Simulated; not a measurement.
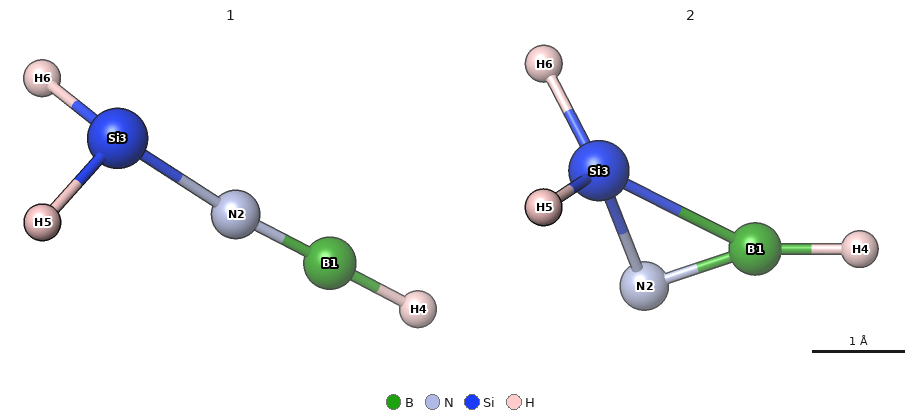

Two geometries of BSiNH3 (multiplicity 2), drawn at one scale. One is the start of a relaxation, the other its converged end. A ball-and-stick model, seen from a free direction.

Theory: UKS PBE0-D4/def2-TZVP. Settings: force threshold 0.005 eV/Å; at most 200 steps.

Question: Which of the two is the end point?

Answer: Structure 1 is the relaxed one. After 16 geometry steps the energy has fallen by 0.677 eV. The largest force component goes from 1.5 to 0.0033 eV/Å. N2 moves most after the best rigid fit: 1.17 Å. Largest moves by element: N 1.17 Å, H 0.89 Å, Si 0.52 Å, B 0.43 Å. Among the contacts that change: B1–Si3 2.054 → 2.943 Å, B1–N2 1.326 → 1.251 Å, Si3–H6 1.455 → 1.489 Å, N2–Si3 1.730 → 1.697 Å. Among the angles between lasting bonds that change: B1–N2–Si3 83.3° → 173.9°, N2–B1–H4 156.5° → 179.7°, N2–Si3–H5 116.9° → 110.5°. The run took 45 s on 2 threads of Arm Neoverse V1, with other jobs on the host.
